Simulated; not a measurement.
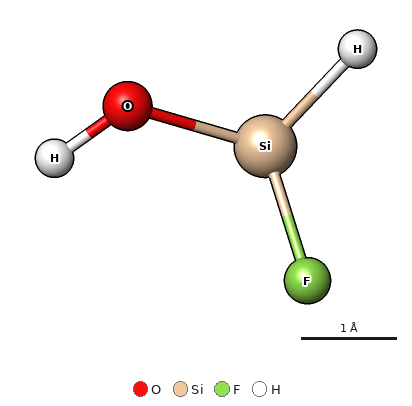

Figure 1. The structure as given in the input (ball-and-stick view, seen on its broad side).

**Geometry relaxation of SiH2OF**

- system: SiH2OF, multiplicity 2
- method: PBE0/def2-SVP, UKS

### The program's output
```
The last accepted step is kept in runs//last_step.txt (removed where the run ends without a failure and the disk answers)
Functional definition: PBE0
  name "PBE0"
  parameter a = 0.25
  parameter kappa = 0.804
  parameter beta = 0.06672455060314922
  exchange = (1 - a)*pbe_x(kappa = kappa, mu = beta*pi^2/3) + a*exact_x
  correlation = pbe_c(beta = beta)
557 factors; integrals over basis functions are off by at most 2.7e-4 eV
mean field evaluation 1: about -12656.3181 eV, gradient 3.6e1 eV
mean field evaluation 2: about -12649.2809 eV, gradient 5.7e1 eV
mean field evaluation 4: about -12660.6552 eV, gradient 2.8e0 eV
mean field evaluation 8: about -12660.6779 eV, gradient 1.8e-2 eV
mean field -12660.67786900 eV, -465.2713299699 hartree, gradient 7.7e-5 eV, S^2 0.751397; 0 other end points of the search recorded, 0 dependent functions left out
the calculation of the forces begins
reference -12660.67789028 eV, -465.2713307522 hartree; 17, 16 occupied and 39, 40 virtual orbitals, 557 factors
relax step   1: F+E_penalty+E_count = -12660.67786900 eV  Δ(F+E_penalty+E_count) = +0.000e0 eV  max|allowed force component| = 1.559e0 eV/Å  Δτ_max = 0.0000 Å  (24 SCF iters, accepted)
these checks for a lower state are left out or cut short: starts, cluster_reference, orbital_swaps, neighbouring_geometries, increment
557 factors; integrals over basis functions are off by at most 3.1e-4 eV
mean field evaluation 16: about -12660.7487 eV, gradient 3.9e-2 eV
mean field -12660.74789173 eV, -465.2739032579 hartree, gradient 3.5e-5 eV, S^2 0.751620; 0 other end points of the search recorded, 0 dependent functions left out
the calculation of the forces begins
reference -12660.74791265 eV, -465.2739040268 hartree; 17, 16 occupied and 39, 40 virtual orbitals, 557 factors
relax step   2: F+E_penalty+E_count = -12660.74789173 eV  Δ(F+E_penalty+E_count) = -7.002e-2 eV  max|allowed force component| = 8.528e-1 eV/Å  Δτ_max = 0.0514 Å  (25 SCF iters, accepted)
these checks for a lower state are left out or cut short: starts, cluster_reference, orbital_swaps, neighbouring_geometries, increment
557 factors; integrals over basis functions are off by at most 3.3e-4 eV
mean field -12660.76932131 eV, -465.2746907803 hartree, gradient 2.6e-5 eV, S^2 0.751683; 0 other end points of the search recorded, 0 dependent functions left out
the calculation of the forces begins
reference -12660.76934215 eV, -465.2746915463 hartree; 17, 16 occupied and 39, 40 virtual orbitals, 557 factors
relax step   3: F+E_penalty+E_count = -12660.76932131 eV  Δ(F+E_penalty+E_count) = -2.143e-2 eV  max|allowed force component| = 1.133e-1 eV/Å  Δτ_max = 0.0248 Å  (25 SCF iters, accepted)
these checks for a lower state are left out or cut short: starts, cluster_reference, orbital_swaps, neighbouring_geometries, increment
557 factors; integrals over basis functions are off by at most 3.3e-4 eV
mean field -12660.76999038 eV, -465.2747153683 hartree, gradient 2.5e-5 eV, S^2 0.751687; 0 other end points of the search recorded, 0 dependent functions left out
the calculation of the forces begins
reference -12660.77001118 eV, -465.2747161327 hartree; 17, 16 occupied and 39, 40 virtual orbitals, 557 factors
relax step   4: F+E_penalty+E_count = -12660.76999038 eV  Δ(F+E_penalty+E_count) = -6.691e-4 eV  max|allowed force component| = 6.603e-2 eV/Å  Δτ_max = 0.0042 Å  (25 SCF iters, accepted)
these checks for a lower state are left out or cut short: starts, cluster_reference, orbital_swaps, neighbouring_geometries, increment
557 factors; integrals over basis functions are off by at most 3.2e-4 eV
mean field evaluation 32: about -12660.7704 eV, gradient 1.1e-2 eV
mean field -12660.77043210 eV, -465.2747316014 hartree, gradient 2.5e-5 eV, S^2 0.751678; 0 other end points of the search recorded, 0 dependent functions left out
the calculation of the forces begins
reference -12660.77045289 eV, -465.2747323653 hartree; 17, 16 occupied and 39, 40 virtual orbitals, 557 factors
relax step   5: F+E_penalty+E_count = -12660.77043210 eV  Δ(F+E_penalty+E_count) = -4.417e-4 eV  max|allowed force component| = 6.462e-2 eV/Å  Δτ_max = 0.0054 Å  (25 SCF iters, accepted)
these checks for a lower state are left out or cut short: starts, cluster_reference, orbital_swaps, neighbouring_geometries, increment
557 factors; integrals over basis functions are off by at most 3.2e-4 eV
mean field -12660.77087827 eV, -465.2747479975 hartree, gradient 2.6e-5 eV, S^2 0.751669; 0 other end points of the search recorded, 0 dependent functions left out
the calculation of the forces begins
reference -12660.77089904 eV, -465.2747487610 hartree; 17, 16 occupied and 39, 40 virtual orbitals, 557 factors
relax step   6: F+E_penalty+E_count = -12660.77087827 eV  Δ(F+E_penalty+E_count) = -4.462e-4 eV  max|allowed force component| = 5.169e-2 eV/Å  Δτ_max = 0.0096 Å  (25 SCF iters, accepted)
these checks for a lower state are left out or cut short: starts, cluster_reference, orbital_swaps, neighbouring_geometries, increment
557 factors; integrals over basis functions are off by at most 3.2e-4 eV
mean field -12660.77093870 eV, -465.2747502185 hartree, gradient 8.1e-5 eV, S^2 0.751667; 0 other end points of the search recorded, 0 dependent functions left out
the calculation of the forces begins
reference -12660.77095948 eV, -465.2747509821 hartree; 17, 16 occupied and 39, 40 virtual orbitals, 557 factors
relax step   7: F+E_penalty+E_count = -12660.77093870 eV  Δ(F+E_penalty+E_count) = -6.044e-5 eV  max|allowed force component| = 1.162e-2 eV/Å  Δτ_max = 0.0023 Å  (20 SCF iters, accepted)
these checks for a lower state are left out or cut short: starts, cluster_reference, orbital_swaps, neighbouring_geometries, increment
557 factors; integrals over basis functions are off by at most 3.2e-4 eV
mean field -12660.77094056 eV, -465.2747502866 hartree, gradient 3.7e-5 eV, S^2 0.751668; 0 other end points of the search recorded, 0 dependent functions left out
the calculation of the forces begins
reference -12660.77096134 eV, -465.2747510503 hartree; 17, 16 occupied and 39, 40 virtual orbitals, 557 factors
relax step   8: F+E_penalty+E_count = -12660.77094056 eV  Δ(F+E_penalty+E_count) = -1.853e-6 eV  max|allowed force component| = 9.840e-4 eV/Å  Δτ_max = 0.0014 Å  (20 SCF iters, accepted)
557 factors; integrals over basis functions are off by at most 3.2e-4 eV
mean field evaluation 64: about -12660.7709 eV, gradient 2.3e-5 eV
```

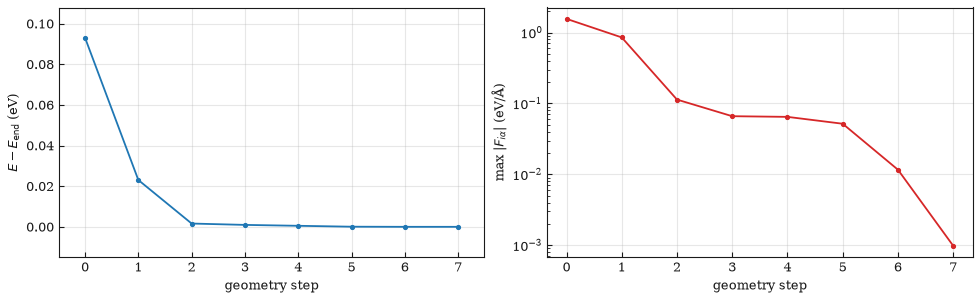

Figure 2. Progress of the relaxation, step by step (the first geometry is step 0 here and step 1 in the log).

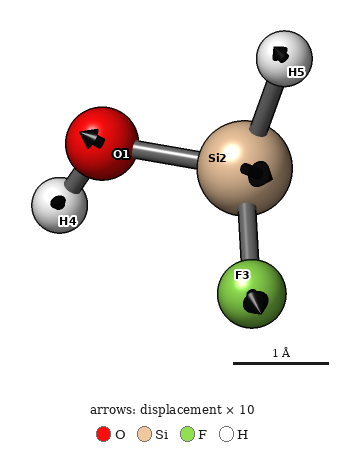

Figure 3. The starting structure with the displacements as black arrows, magnified 10 times (ball-and-stick view, seen at a tilt). The two geometries are laid on each other by the best rigid fit. The largest move after the best rigid fit is that of Si2, 0.049 Å. Largest moves by element: Si 0.049 Å, F 0.040 Å, O 0.028 Å, H 0.020 Å. Among the contacts that change: Si2–F3 1.584 → 1.630 Å, O1–Si2 1.614 → 1.655 Å, Si2–H5 1.463 → 1.496 Å, O1–H4 0.958 → 0.962 Å. Among the angles that change: O1–Si2–H5 108.6° → 105.5°, Si2–O1–H4 120.9° → 118.3°, F3–Si2–H5 110.2° → 108.0°. Over 7 geometry steps the energy falls by 0.093 eV. Largest force component: 1.6 eV/Å at the start, 0.00098 eV/Å at the end. (Atoms are counted from 1 in the order of the input.)

```
mean field -12660.77094056 eV, -465.2747502866 hartree, gradient 3.7e-5 eV, S^2 0.751668; 1 other end points of the search recorded, 0 dependent functions left out
the calculation of the forces begins
reference -12660.77096134 eV, -465.2747510503 hartree; 17, 16 occupied and 39, 40 virtual orbitals, 557 factors
Total energy: -12660.77096134 eV, -465.2747510503 hartree
Atom 0 at     0.027272     1.166207    -0.553435 Å, force     0.000345     0.000374     0.000984 eV/Å
Atom 1 at     0.135484    -0.273363     0.256756 Å, force     0.000004    -0.000358    -0.000838 eV/Å
Atom 2 at    -1.342816    -0.753630     0.747798 Å, force    -0.000118    -0.000253     0.000716 eV/Å
Atom 3 at    -0.467553     1.188986    -1.378475 Å, force     0.000121    -0.000075    -0.000636 eV/Å
Atom 4 at     0.957913     0.012999     1.473656 Å, force    -0.000353     0.000311    -0.000225 eV/Å
Dipole moment:     0.085074     0.000162    -0.320369 e Å
```

### Trajectory as extended XYZ (Å, eV, eV/Å), 8 frames, from step=1 to step=8
```
5
Properties=species:S:1:pos:R:3:forces:R:3 step=1 energy=-12660.67787
O     0.0277    1.1379   -0.5564   -0.0193   1.2945  -0.4182
Si    0.1214   -0.2362    0.2852    1.4041  -1.1282  -0.6056
F    -1.3155   -0.7397    0.7221   -1.5587  -0.4244   0.5980
H    -0.4774    1.1830   -1.3695   -0.0598  -0.0170  -0.1226
H     0.9541   -0.0038    1.4649    0.2337   0.2750   0.5484
5
Properties=species:S:1:pos:R:3:forces:R:3 step=2 energy=-12660.74789
O     0.0359    1.1364   -0.5549   -0.0295   0.7006  -0.3517
Si    0.1317   -0.2764    0.2549    0.7753  -0.4068   0.0149
F    -1.3227   -0.7435    0.7442   -0.8528  -0.2819   0.2592
H    -0.4747    1.2032   -1.3658   -0.0162  -0.0255  -0.0444
H     0.9402    0.0215    1.4679    0.1232   0.0137   0.1219
5
Properties=species:S:1:pos:R:3:forces:R:3 step=3 energy=-12660.76932
O     0.0302    1.1517   -0.5617    0.0161   0.1133   0.0153
Si    0.1341   -0.2781    0.2601    0.0963  -0.0391  -0.0235
F    -1.3414   -0.7582    0.7516   -0.0792  -0.0097   0.0290
H    -0.4695    1.2085   -1.3815   -0.0040  -0.0681   0.0138
H     0.9570    0.0173    1.4778   -0.0292   0.0035  -0.0346
5
Properties=species:S:1:pos:R:3:forces:R:3 step=4 energy=-12660.76999
O     0.0299    1.1540   -0.5589    0.0205   0.0660   0.0168
Si    0.1355   -0.2800    0.2579   -0.0180  -0.0067  -0.0023
F    -1.3426   -0.7580    0.7531    0.0064   0.0045  -0.0080
H    -0.4676    1.2062   -1.3803   -0.0091  -0.0554   0.0023
H     0.9551    0.0190    1.4745    0.0001  -0.0084  -0.0088
5
Properties=species:S:1:pos:R:3:forces:R:3 step=5 energy=-12660.77043
O     0.0285    1.1580   -0.5564    0.0217   0.0374   0.0208
Si    0.1359   -0.2783    0.2578   -0.0646  -0.0065  -0.0114
F    -1.3436   -0.7572    0.7519    0.0437   0.0127  -0.0164
H    -0.4665    1.2009   -1.3798   -0.0115  -0.0386  -0.0057
H     0.9560    0.0178    1.4729    0.0108  -0.0050   0.0127
5
Properties=species:S:1:pos:R:3:forces:R:3 step=6 energy=-12660.77088
O     0.0264    1.1649   -0.5529    0.0086   0.0021   0.0034
Si    0.1358   -0.2748    0.2569   -0.0517   0.0005  -0.0053
F    -1.3436   -0.7547    0.7492    0.0372   0.0073  -0.0110
H    -0.4659    1.1913   -1.3792   -0.0037  -0.0077  -0.0019
H     0.9576    0.0145    1.4723    0.0096  -0.0022   0.0148
5
Properties=species:S:1:pos:R:3:forces:R:3 step=7 energy=-12660.77094
O     0.0263    1.1666   -0.5528    0.0011  -0.0021  -0.0004
Si    0.1353   -0.2734    0.2566   -0.0116   0.0007  -0.0007
F    -1.3429   -0.7540    0.7485    0.0087   0.0016  -0.0025
H    -0.4663    1.1890   -1.3791   -0.0002   0.0001   0.0004
H     0.9580    0.0130    1.4730    0.0021  -0.0002   0.0033
5
Properties=species:S:1:pos:R:3:forces:R:3 step=8 energy=-12660.77094
O     0.0273    1.1662   -0.5534    0.0003   0.0004   0.0010
Si    0.1355   -0.2734    0.2568    0.0000  -0.0004  -0.0008
F    -1.3428   -0.7536    0.7478   -0.0001  -0.0003   0.0007
H    -0.4676    1.1890   -1.3785    0.0001  -0.0001  -0.0006
H     0.9579    0.0130    1.4737   -0.0004   0.0003  -0.0002
```

The run was set up as follows.

### Input
```yaml
crystal:
  periodic: [false, false, false]
  atoms:
    - {symbol: O, position_ang: [0.027700, 1.137900, -0.556400]}
    - {symbol: Si, position_ang: [0.121400, -0.236200, 0.285200]}
    - {symbol: F, position_ang: [-1.315500, -0.739700, 0.722100]}
    - {symbol: H, position_ang: [-0.477400, 1.183000, -1.369500]}
    - {symbol: H, position_ang: [0.954100, -0.003800, 1.464900]}
basis:
  gaussian:
    orbitals: def2-SVP
hamiltonian:
  xc: pbe0
total_charge: 0
magnetization:
  spin_polarized: true
  initial_magnetization: 1
relax: {}
```

Launch command:
```bash
dft run molecule.yaml --threads 1 --pin off --max-ram 3480MiB --events-out events.jsonl --progress --plain --runs-dir runs
```

### Results in brief

| quantity | value |
| --- | --- |
| outcome | converged |
| total energy | −465.274751 hartree |
| basis functions | 56 |
| largest force | 0.001 eV/Å |
| ⟨S²⟩ | 0.752 |
| SCF solution under orbital rotations | stable |
| dipole moment | 1.59 D |
| hardware | 1 thread of Arm Neoverse V2, 24 GiB of memory available, shared host |
| wall time | 14 s |
| peak memory | 0.14 GiB |
